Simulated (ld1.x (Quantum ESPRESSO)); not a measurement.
# A TM potential for oxygen, from input to tests

Aim: build the potential from the settings below, then test how well it stands in for the atom: other configurations, scattering, ghost states and the plane-wave cutoff that it needs.

Program: ld1.x (Quantum ESPRESSO) 7.5. Reference atom: LDA (PW92), scalar-relativistic, spherical and spin-unpolarised. All values are calculated.

## Step 1: Starting point

The settings as typed:

```json
{
 "element": "oxygen (O, Z = 8)",
 "type": "norm-conserving Troullier–Martins (Kleinman–Bylander form)",
 "frozen core": "[He]",
 "valence charge": "6",
 "reference configuration": "2s2 2p4",
 "partial waves": "2s (bound): rc 0.95 bohr; 2p (bound): rc 1.00 bohr; 3d channel at -0.05 Ry: rc 0.80 bohr",
 "local potential": "the d channel",
 "core correction": "a·sin(br)/r model core inside 0.70 bohr"
}
```

An earlier all-electron run gives the scale for the radii.

All-electron outer shells of the reference configuration (LDA (PW92), scalar-relativistic, ld1.x):

| shell | level (eV) | outermost node (bohr) | outermost maximum (bohr) |
| --- | --- | --- | --- |
| 1s | -510.87 | – | 0.13 |
| 2s | -23.75 | 0.28 | 0.88 |
| 2p | -9.20 | – | 0.82 |

## Step 2: Generation

Contents of O.in:

```
 &input
   title='O', zed=8., rel=1, dft='PW', iswitch=3,
   config='[He] 2s2 2p4 3d-2',
   nld=3, rlderiv=1.10, eminld=-4.0, emaxld=5.0, deld=0.02
 /
 &inputp
   pseudotype=2, tm=.true., lloc=2,
   nlcc=.true., rcore=0.70,
   file_pseudopw='O.UPF', file_wfcaegen='ae.wfc', file_wfcncgen='nc.wfc', file_beta='beta', file_chi='chi'
 /
3
2S  1  0   2.00   0.00  0.95  0.95  0.0
2P  2  1   4.00   0.00  1.00  1.00  0.0
3D  3  2  -2.00  -0.05  0.80  0.80  0.0
 &test
   configts(1)='2s2 2p4'
 /
```

Started as:

```console
$ ld1.x < O.in > O.out
```

The output, O.out (without the banner and most projector matrices):

```text
     Program LD1 v.7.5
     --------------------------- All-electron run ----------------------------

     O
     scalar relativistic calculation

     atomic number is  8.00
     dft =PW   lsd =0 sic =0 latt =0  beta=0.20 tr2=1.0E-14
     Exchange-correlation= PW
                           (   1   4   0   0   0   0   0)
     mesh =1095 r(mesh) =  99.04343 a.u. xmin = -7.00 dx = 0.01250
     1 Ry =  13.60569312 eV, c = 137.03599908

     n l     nl                  e(Ry)          e(Ha)          e(eV)
     1 0     1S 1( 2.00)       -37.5480       -18.7740      -510.8670
     2 0     2S 1( 2.00)        -1.7458        -0.8729       -23.7535
     2 1     2P 1( 4.00)        -0.6760        -0.3380        -9.1976

     final scf error:  1.3E-15 reached in  28 iterations

     Etot =    -149.052510 Ry,     -74.526255 Ha,   -2027.962713 eV

     Ekin =     148.546932 Ry,      74.273466 Ha,    2021.083973 eV
     Encl =    -354.760019 Ry,    -177.380009 Ha,   -4826.755947 eV
     Eh   =      72.705171 Ry,      36.352585 Ha,     989.204239 eV
     Exc  =     -15.544594 Ry,      -7.772297 Ha,    -211.494978 eV

     normalization and overlap integrals

     s(1S/1S) =  1.000000  <r> =   0.2007  <r2> =    0.0544  r(max) =   0.1298
     s(2S/2S) =  1.000000  <r> =   1.1472  <r2> =    1.6041  r(max) =   0.8786
     s(2P/2P) =  1.000000  <r> =   1.2642  <r2> =    2.1308  r(max) =   0.8151

     ------------------------ End of All-electron run ------------------------

     --------------------- Generating NC pseudopotential ---------------------

      Generating local pot.: lloc=2, matching radius rcloc =   0.8000

      Computing core charge for nlcc:

       r > 0.70 : true rho core
       r < 0.70 : rho core = a sin(br)/r    a=   0.25  b=   4.01

      Integrated core pseudo-charge :   0.05

      Wfc   2S  rcut= 0.947  Using Troullier-Martins method

      Wfc   2P  rcut= 0.996  Using Troullier-Martins method

     ------------------- End of pseudopotential generation -------------------

     [... the all-electron block is printed once more ...]


     Computing logarithmic derivative in   1.09344
     Computing logarithmic derivative in   1.09344
     Computing the partial wave expansion
     R is outside the sphere for l=    0 j= 0.00
     R is outside the sphere for l=    1 j= 0.00
       no projector for channel:   2

     ---------------------- Testing the pseudopotential ----------------------

     O
     scalar relativistic calculation

     atomic number is  8.00   valence charge is  6.00
     dft =PW   lsd =0 sic =0 latt =0  beta=0.20 tr2=1.0E-14
     mesh =1095 r(mesh) =  99.04343 xmin = -7.00 dx = 0.01250

     n l     nl             e AE (Ry)        e PS (Ry)    De AE-PS (Ry)
     1 0     2S   1( 2.00)       -1.74585       -1.74588        0.00003
     2 1     2P   1( 4.00)       -0.67601       -0.67602        0.00001

     eps = 8.6E-15  iter =  4

     Etot =    -149.052510 Ry,     -74.526255 Ha,   -2027.962713 eV
     Etotps =   -31.561374 Ry,     -15.780687 Ha,    -429.414371 eV

     Ekin =      22.579126 Ry,      11.289563 Ha,     307.204665 eV
     Encl =     -77.208174 Ry,     -38.604087 Ha,   -1050.470715 eV
     Ehrt =      27.253555 Ry,      13.626778 Ha,     370.803513 eV
     Ecxc =      -6.413096 Ry,      -3.206548 Ha,     -87.254613 eV
     (Ecc =      -0.029101 Ry,      -0.014551 Ha,      -0.395940 eV)
     Epseu=       2.227213 Ry,       1.113607 Ha,      30.302779 eV

     ---------------------- End of pseudopotential test ----------------------
```

Run time: 0.74 s. Hardware: 1 thread, shared host. (Generation and the later configuration tests together.)

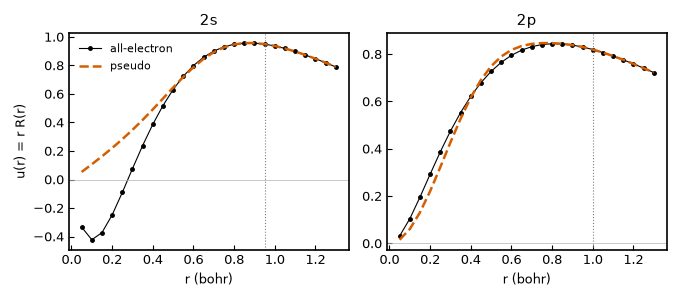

Bound waves of the atom and their pseudo partners (2s, 2p), with the matching radii dotted. The curves join 26 sampled radii.

## Step 3: Testing the new file in other configurations

Contents of O.test.in:

```
 &input
   title='O', zed=8., rel=1, dft='PW', iswitch=2,
   config='[He] 2s2 2p4 3d-2'
 /
 &test
   file_pseudo='O.UPF', nconf=10,
   configts(1)='2s2 2p4',
   configts(2)='2s2 2p3',
   configts(3)='2s2 2p2',
   configts(4)='2s2 2p1',
   configts(5)='2s2 2p3.5',
   configts(6)='2s0 2p6',
   configts(7)='2s1 2p5',
   configts(8)='2s1 2p4',
   configts(9)='2s2 2p4', lsdts(9)=1,
   configts(10)='2s2 2p3', lsdts(10)=1
 /
```

Started as:

```console
$ ld1.x < O.test.in > O.test.out
```

O.test.out, the pseudopotential blocks:

```text
     ---------------------- Testing the pseudopotential ----------------------

     O
     scalar relativistic calculation

     atomic number is  8.00   valence charge is  6.00
     dft =PW   lsd =0 sic =0 latt =0  beta=0.20 tr2=1.0E-14
     mesh =1095 r(mesh) =  99.04343 xmin = -7.00 dx = 0.01250

     n l     nl             e AE (Ry)        e PS (Ry)    De AE-PS (Ry)
     1 0     2S   1( 2.00)       -1.74585       -1.74588        0.00003
     2 1     2P   1( 4.00)       -0.67601       -0.67602        0.00001

     eps = 7.2E-15  iter =  5

     Etot =    -149.052510 Ry,     -74.526255 Ha,   -2027.962713 eV
     Etotps =   -31.561375 Ry,     -15.780687 Ha,    -429.414377 eV

     Ekin =      22.579126 Ry,      11.289563 Ha,     307.204655 eV
     Encl =     -77.208173 Ry,     -38.604086 Ha,   -1050.470708 eV
     Ehrt =      27.253555 Ry,      13.626778 Ha,     370.803509 eV
     Ecxc =      -6.413096 Ry,      -3.206548 Ha,     -87.254612 eV
     (Ecc =      -0.029101 Ry,      -0.014551 Ha,      -0.395940 eV)
     Epseu=       2.227213 Ry,       1.113607 Ha,      30.302779 eV

     ---------------------- End of pseudopotential test ----------------------

     ---------------------- Testing the pseudopotential ----------------------

     O
     scalar relativistic calculation

     atomic number is  8.00   valence charge is  6.00
     dft =PW   lsd =0 sic =0 latt =0  beta=0.20 tr2=1.0E-14
     mesh =1095 r(mesh) =  99.04343 xmin = -7.00 dx = 0.01250

     n l     nl             e AE (Ry)        e PS (Ry)    De AE-PS (Ry)
     1 0     2S   1( 2.00)       -2.89585       -2.89609        0.00024
     2 1     2P   1( 3.00)       -1.80734       -1.80623       -0.00111

     eps = 5.4E-17  iter =  7

     Etot =    -147.833561 Ry,     -73.916780 Ha,   -2011.378058 eV
     Etotps =   -30.342721 Ry,     -15.171360 Ha,    -412.833744 eV
     dEtot_ae =       1.218950 Ry
     dEtot_ps =       1.218654 Ry,   Delta E=       0.000296 Ry

     Ekin =      20.541280 Ry,      10.270640 Ha,     279.478355 eV
     Encl =     -68.798922 Ry,     -34.399461 Ha,    -936.057016 eV
     Ehrt =      20.742614 Ry,      10.371307 Ha,     282.217639 eV
     Ecxc =      -5.513407 Ry,      -2.756703 Ha,     -75.013719 eV
     (Ecc =      -0.029101 Ry,      -0.014551 Ha,      -0.395940 eV)
     Epseu=       2.685714 Ry,       1.342857 Ha,      36.540997 eV

     ---------------------- End of pseudopotential test ----------------------

     ---------------------- Testing the pseudopotential ----------------------

     O
     scalar relativistic calculation

     atomic number is  8.00   valence charge is  6.00
     dft =PW   lsd =0 sic =0 latt =0  beta=0.20 tr2=1.0E-14
     mesh =1095 r(mesh) =  99.04343 xmin = -7.00 dx = 0.01250

     n l     nl             e AE (Ry)        e PS (Ry)    De AE-PS (Ry)
     1 0     2S   1( 2.00)       -4.26460       -4.26316       -0.00144
     2 1     2P   1( 2.00)       -3.18663       -3.17999       -0.00664  !

     eps = 3.5E-17  iter =  7

     Etot =    -145.355710 Ry,     -72.677855 Ha,   -1977.665183 eV
     Etotps =   -27.868073 Ry,     -13.934036 Ha,    -379.164442 eV
     dEtot_ae =       3.696800 Ry
     dEtot_ps =       3.693302 Ry,   Delta E=       0.003498 Ry

     Ekin =      16.958080 Ry,       8.479040 Ha,     230.726434 eV
     Encl =     -58.043122 Ry,     -29.021561 Ha,    -789.716909 eV
     Ehrt =      14.255710 Ry,       7.127855 Ha,     193.958820 eV
     Ecxc =      -4.420458 Ry,      -2.210229 Ha,     -60.143402 eV
     (Ecc =      -0.029101 Ry,      -0.014551 Ha,      -0.395940 eV)
     Epseu=       3.381718 Ry,       1.690859 Ha,      46.010614 eV

     ---------------------- End of pseudopotential test ----------------------

     ---------------------- Testing the pseudopotential ----------------------

     O
     scalar relativistic calculation

     atomic number is  8.00   valence charge is  6.00
     dft =PW   lsd =0 sic =0 latt =0  beta=0.20 tr2=1.0E-14
     mesh =1095 r(mesh) =  99.04343 xmin = -7.00 dx = 0.01250

     n l     nl             e AE (Ry)        e PS (Ry)    De AE-PS (Ry)
     1 0     2S   1( 2.00)       -5.81439       -5.80565       -0.00874  !
     2 1     2P   1( 1.00)       -4.78075       -4.75746       -0.02329  !

     eps = 8.9E-18  iter =  7

     Etot =    -141.388937 Ry,     -70.694469 Ha,   -1923.694490 eV
     Etotps =   -23.914806 Ry,     -11.957403 Ha,    -325.377514 eV
     dEtot_ae =       7.663573 Ry
     dEtot_ps =       7.646568 Ry,   Delta E=       0.017005 Ry

     Ekin =      11.706498 Ry,       5.853249 Ha,     159.275024 eV
     Encl =     -45.175847 Ry,     -22.587923 Ha,    -614.648709 eV
     Ehrt =       8.448614 Ry,       4.224307 Ha,     114.949247 eV
     Ecxc =      -3.210472 Ry,      -1.605236 Ha,     -43.680694 eV
     (Ecc =      -0.029101 Ry,      -0.014551 Ha,      -0.395940 eV)
     Epseu=       4.316400 Ry,       2.158200 Ha,      58.727618 eV

     ---------------------- End of pseudopotential test ----------------------

     ---------------------- Testing the pseudopotential ----------------------

     O
     scalar relativistic calculation

     atomic number is  8.00   valence charge is  6.00
     dft =PW   lsd =0 sic =0 latt =0  beta=0.20 tr2=1.0E-14
     mesh =1095 r(mesh) =  99.04343 xmin = -7.00 dx = 0.01250

     n l     nl             e AE (Ry)        e PS (Ry)    De AE-PS (Ry)
     1 0     2S   1( 2.00)       -2.29006       -2.29028        0.00023
     2 1     2P   1( 3.50)       -1.20771       -1.20745       -0.00026

     eps = 1.3E-15  iter =  7

     Etot =    -148.584619 Ry,     -74.292310 Ha,   -2021.596731 eV
     Etotps =   -31.093503 Ry,     -15.546751 Ha,    -423.048658 eV
     dEtot_ae =       0.467891 Ry
     dEtot_ps =       0.467872 Ry,   Delta E=       0.000019 Ry

     Ekin =      21.744619 Ry,      10.872309 Ha,     295.850611 eV
     Encl =     -73.317159 Ry,     -36.658579 Ha,    -997.530760 eV
     Ehrt =      24.045435 Ry,      12.022717 Ha,     327.154807 eV
     Ecxc =      -5.992784 Ry,      -2.996392 Ha,     -81.535984 eV
     (Ecc =      -0.029101 Ry,      -0.014551 Ha,      -0.395940 eV)
     Epseu=       2.426386 Ry,       1.213193 Ha,      33.012668 eV

     ---------------------- End of pseudopotential test ----------------------

     ---------------------- Testing the pseudopotential ----------------------

     O
     scalar relativistic calculation

     atomic number is  8.00   valence charge is  6.00
     dft =PW   lsd =0 sic =0 latt =0  beta=0.20 tr2=1.0E-14
     mesh =1095 r(mesh) =  99.04343 xmin = -7.00 dx = 0.01250

     n l     nl             e AE (Ry)        e PS (Ry)    De AE-PS (Ry)
     1 0     2S   1( 0.00)       -1.81156       -1.80751       -0.00405
     2 1     2P   1( 6.00)       -0.73300       -0.73345        0.00045

     eps = 7.3E-15  iter =  8

     Etot =    -146.904108 Ry,     -73.452054 Ha,   -1998.732216 eV
     Etotps =   -29.417402 Ry,     -14.708701 Ha,    -400.244145 eV
     dEtot_ae =       2.148402 Ry
     dEtot_ps =       2.143973 Ry,   Delta E=       0.004429 Ry

     Ekin =      29.365374 Ry,      14.682687 Ha,     399.536264 eV
     Encl =     -77.633171 Ry,     -38.816586 Ha,   -1056.253104 eV
     Ehrt =      26.880492 Ry,      13.440246 Ha,     365.727731 eV
     Ecxc =      -6.342144 Ry,      -3.171072 Ha,     -86.289269 eV
     (Ecc =      -0.029101 Ry,      -0.014551 Ha,      -0.395940 eV)
     Epseu=      -1.687953 Ry,      -0.843976 Ha,     -22.965766 eV

     ---------------------- End of pseudopotential test ----------------------

     ---------------------- Testing the pseudopotential ----------------------

     O
     scalar relativistic calculation

     atomic number is  8.00   valence charge is  6.00
     dft =PW   lsd =0 sic =0 latt =0  beta=0.20 tr2=1.0E-14
     mesh =1095 r(mesh) =  99.04343 xmin = -7.00 dx = 0.01250

     n l     nl             e AE (Ry)        e PS (Ry)    De AE-PS (Ry)
     1 0     2S   1( 1.00)       -1.77955       -1.77778       -0.00177
     2 1     2P   1( 5.00)       -0.70534       -0.70578        0.00044

     eps = 1.8E-15  iter =  8

     Etot =    -147.980489 Ry,     -73.990245 Ha,   -2013.377122 eV
     Etotps =   -30.490437 Ry,     -15.245218 Ha,    -414.843529 eV
     dEtot_ae =       1.072021 Ry
     dEtot_ps =       1.070938 Ry,   Delta E=       0.001084 Ry

     Ekin =      25.967282 Ry,      12.983641 Ha,     353.302872 eV
     Encl =     -77.411435 Ry,     -38.705718 Ha,   -1053.236234 eV
     Ehrt =      27.058693 Ry,      13.529347 Ha,     368.152279 eV
     Ecxc =      -6.374572 Ry,      -3.187286 Ha,     -86.730464 eV
     (Ecc =      -0.029101 Ry,      -0.014551 Ha,      -0.395940 eV)
     Epseu=       0.269594 Ry,       0.134797 Ha,       3.668017 eV

     ---------------------- End of pseudopotential test ----------------------

     ---------------------- Testing the pseudopotential ----------------------

     O
     scalar relativistic calculation

     atomic number is  8.00   valence charge is  6.00
     dft =PW   lsd =0 sic =0 latt =0  beta=0.20 tr2=1.0E-14
     mesh =1095 r(mesh) =  99.04343 xmin = -7.00 dx = 0.01250

     n l     nl             e AE (Ry)        e PS (Ry)    De AE-PS (Ry)
     1 0     2S   1( 1.00)       -2.90617       -2.90522       -0.00095
     2 1     2P   1( 4.00)       -1.81336       -1.81399        0.00063

     eps = 1.4E-15  iter =  6

     Etot =    -146.742899 Ry,     -73.371449 Ha,   -1996.538851 eV
     Etotps =   -29.252182 Ry,     -14.626091 Ha,    -397.996209 eV
     dEtot_ae =       2.309611 Ry
     dEtot_ps =       2.309193 Ry,   Delta E=       0.000418 Ry

     Ekin =      24.359991 Ry,      12.179996 Ha,     331.434566 eV
     Encl =     -69.304312 Ry,     -34.652156 Ha,    -942.933206 eV
     Ehrt =      20.697466 Ry,      10.348733 Ha,     281.603364 eV
     Ecxc =      -5.503389 Ry,      -2.751695 Ha,     -74.877427 eV
     (Ecc =      -0.029101 Ry,      -0.014551 Ha,      -0.395940 eV)
     Epseu=       0.498063 Ry,       0.249032 Ha,       6.776494 eV

     ---------------------- End of pseudopotential test ----------------------

     ---------------------- Testing the pseudopotential ----------------------

     O
     scalar relativistic calculation

     atomic number is  8.00   valence charge is  6.00
     dft =PW   lsd =1 sic =0 latt =0  beta=0.20 tr2=1.0E-14
     mesh =1095 r(mesh) =  99.04343 xmin = -7.00 dx = 0.01250

     n l     nl             e AE (Ry)        e PS (Ry)    De AE-PS (Ry)
     1 0     2S   1( 1.00)       -1.83396       -1.84051        0.00655  !
     2 1     2P   1( 3.00)       -0.76115       -0.76781        0.00666  !
     1 0     2S   2( 1.00)       -1.60666       -1.59555       -0.01111  !
     2 1     2P   2( 1.00)       -0.54438       -0.53313       -0.01125  !

     eps = 7.4E-15  iter = 12

     Etot =    -149.160770 Ry,     -74.580385 Ha,   -2029.435664 eV
     Etotps =   -31.678669 Ry,     -15.839334 Ha,    -431.010246 eV
     dEtot_ae =      -0.108260 Ry
     dEtot_ps =      -0.117294 Ry,   Delta E=       0.009034 Ry

     Ekin =      22.801561 Ry,      11.400781 Ha,     310.231045 eV
     Encl =     -77.441537 Ry,     -38.720769 Ha,   -1053.645791 eV
     Ehrt =      27.350506 Ry,      13.675253 Ha,     372.122596 eV
     Ecxc =      -6.561489 Ry,      -3.280745 Ha,     -89.273606 eV
     (Ecc =      -0.029101 Ry,      -0.014551 Ha,      -0.395940 eV)
     Epseu=       2.172290 Ry,       1.086145 Ha,      29.555511 eV

     ---------------------- End of pseudopotential test ----------------------

     ---------------------- Testing the pseudopotential ----------------------

     O
     scalar relativistic calculation

     atomic number is  8.00   valence charge is  6.00
     dft =PW   lsd =1 sic =0 latt =0  beta=0.20 tr2=1.0E-14
     mesh =1095 r(mesh) =  99.04343 xmin = -7.00 dx = 0.01250

     n l     nl             e AE (Ry)        e PS (Ry)    De AE-PS (Ry)
     1 0     2S   1( 1.00)       -3.02861       -3.03628        0.00767  !
     2 1     2P   1( 3.00)       -1.94261       -1.94959        0.00698  !
     1 0     2S   2( 1.00)       -2.61864       -2.59313       -0.02551  !
     2 1     2P   2( 0.00)       -1.52891       -1.49836       -0.03056  !

     eps = 5.3E-15  iter =  9

     Etot =    -148.139850 Ry,     -74.069925 Ha,   -2015.545345 eV
     Etotps =   -30.676990 Ry,     -15.338495 Ha,    -417.381710 eV
     dEtot_ae =       0.912660 Ry
     dEtot_ps =       0.884385 Ry,   Delta E=       0.028275 Ry

     Ekin =      21.152118 Ry,      10.576059 Ha,     287.789222 eV
     Encl =     -69.412415 Ry,     -34.706208 Ha,    -944.404020 eV
     Ehrt =      20.963118 Ry,      10.481559 Ha,     285.217749 eV
     Ecxc =      -5.913997 Ry,      -2.956998 Ha,     -80.464024 eV
     (Ecc =      -0.029101 Ry,      -0.014551 Ha,      -0.395940 eV)
     Epseu=       2.534186 Ry,       1.267093 Ha,      34.479363 eV

     ---------------------- End of pseudopotential test ----------------------
```

The tests as a table, with energies relative to 2s2 2p4. Spin-polarised rows fill open shells by Hund's rule and count from the unpolarised reference.

```tsv
valence configuration	charge	ΔE all-electron (eV)	error AE − PS (meV)
2s2 2p3	+1	16.585	+4.0
2s2 2p2	+2	50.298	+48
2s2 2p1	+3	104.268	+231
2s2 2p3.5	+0.5	6.366	+0.3
2s0 2p6	0	29.230	+60
2s1 2p5	0	14.586	+15
2s1 2p4	+1	31.424	+5.7
2s2 2p4 (spin-polarised)	0	-1.473	+123
2s2 2p3 (spin-polarised)	+1	12.417	+385
```

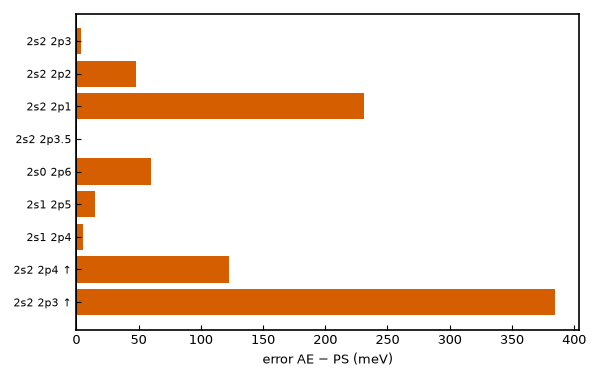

Error of the potential in each test configuration; ↑ marks spin-polarised tests.

## Step 4: Does it scatter like the atom?

Taken from the files of the generation run. The phase is arctan(r·u′/u) with u = r·R, unwrapped, with energies in Ry. A pole is an energy at which the radial function vanishes at the test radius. The pseudo phase is shifted by a multiple of π to meet the all-electron one at the reference energy. Levels narrower than the energy grid can be missing from the poles. The last column is the largest difference on the grid between −1 and +1 Ry.

| channel | radius (bohr) | reference (Ry) | poles AE | poles PS | window around the reference with phases within 0.05 rad (Ry) | largest difference near zero (rad) |
| --- | --- | --- | --- | --- | --- | --- |
| s | 1.09 | -1.75 | 4.91 | 4.66 | the whole range | 0.003 |
| p | 1.09 | -0.68 | 4.02 | 4.07 | the whole range | 0.001 |
| d | 1.09 | -0.05 | none | none | the whole range | 0.000 |

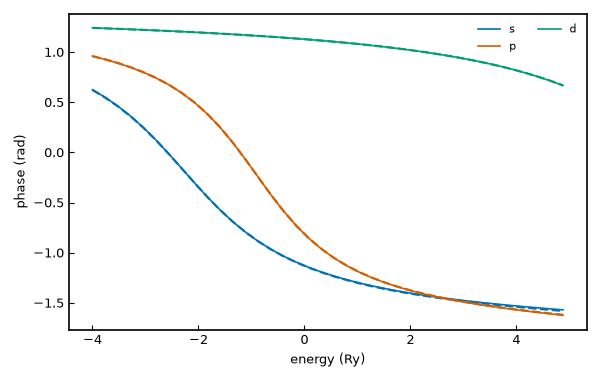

Phases by channel: all-electron solid, pseudo dashed.

## Step 5: Cutoff and ghost test in a Bessel basis

A separate test, outside the generator: the pseudo-atom's Hamiltonian at the reference potential is diagonalised in spherical Bessel functions j_l(qr) that vanish at 20 bohr, with q² up to the cutoff.

All-electron valence levels (Ry): 2s -1.7458, 2p -0.6760. The lowest levels of each channel (Ry) by cutoff; the last column sums, over occupied levels, occupation times the distance from the level at 400 Ry. A positive value at high cutoff is not a bound level.

| cutoff (Ry) | s #1 | p #1 | d #1 | f #1 | Σ f·Δε (mRy) |
| --- | --- | --- | --- | --- | --- |
| 8 | -1.6177 | -0.0633 | 0.0797 | 0.1208 | 2707.9 |
| 18 | -1.6412 | -0.2342 | 0.0797 | 0.1208 | 1977.4 |
| 30 | -1.6804 | -0.4003 | 0.0797 | 0.1208 | 1234.5 |
| 50 | -1.7341 | -0.5666 | 0.0797 | 0.1208 | 461.9 |
| 70 | -1.7428 | -0.6412 | 0.0797 | 0.1208 | 146.2 |
| 110 | -1.7437 | -0.6749 | 0.0797 | 0.1208 | 9.5 |
| 160 | -1.7458 | -0.6758 | 0.0797 | 0.1208 | 1.7 |
| 200 | -1.7459 | -0.6760 | 0.0797 | 0.1208 | 0.6 |
| 260 | -1.7460 | -0.6761 | 0.0797 | 0.1208 | 0.1 |
| 400 | -1.7460 | -0.6761 | 0.0797 | 0.1208 | 0.0 |

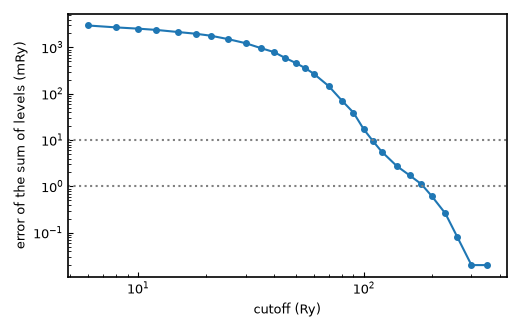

Occupation-weighted error of the valence levels against the cutoff; the dotted lines mark 10 and 1 mRy.

The sum stays within 10 mRy from 110 Ry and within 1 mRy from 200 Ry. The sum leaves out empty levels, which can need more. Ghost test: no level below the all-electron spectrum of its channel (s, p, d, f tested).

(Part 1 of 2 ends here.)
